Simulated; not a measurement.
# Electron transmission: linear Ru chain; HH set into the chain

The transmission of a linear Ru chain; HH set into the chain, at zero bias (LDA). The grey steps count the channels that the perfect lead has open at each energy, the most that could pass. Both spins are treated alike.

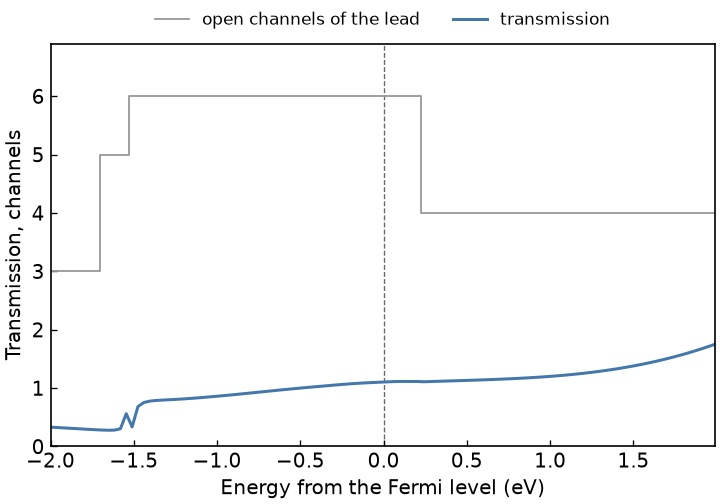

At the Fermi level the lead offers six channels for each spin, of which 1.10 get through. That makes a conductance of 1.10 G₀ (G₀ = 2e²/h). The leads are straight, evenly spaced chains, which a free chain of such atoms needn't be.

Values given without a source come from calculations.

The run (SCF, transmission and DOS, LDA, HRu6, 14 atoms, k-mesh 1×1×5, cutoff 420 eV) took 67 s on 4 threads of Arm Neoverse V1, shared host.
